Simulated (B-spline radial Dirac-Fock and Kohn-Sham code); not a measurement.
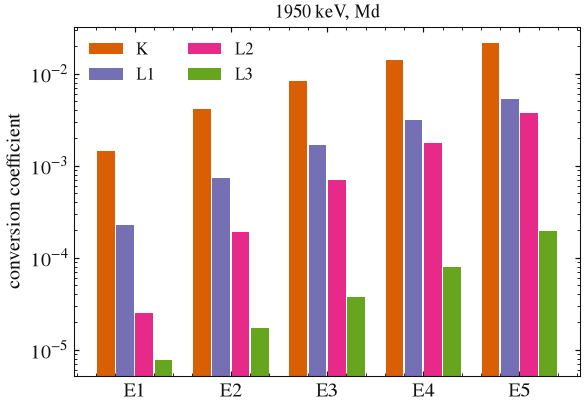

Fig. 1. Internal conversion coefficients by shell for electric multipoles at a transition energy of 1950 keV (K and L shells). Species: mendelevium (Z = 101). Level of theory: a Dirac–Hartree–Slater potential of the neutral atom, no hole, surface-current nucleus; calculated with a B-spline radial atomic code.

The shells shown sum to 0.00170 (E1), 0.00508 (E2), 0.0108 (E3), 0.0191 (E4), 0.0310 (E5). The largest bar is K for E1, K for E2, K for E3, K for E4, K for E5.
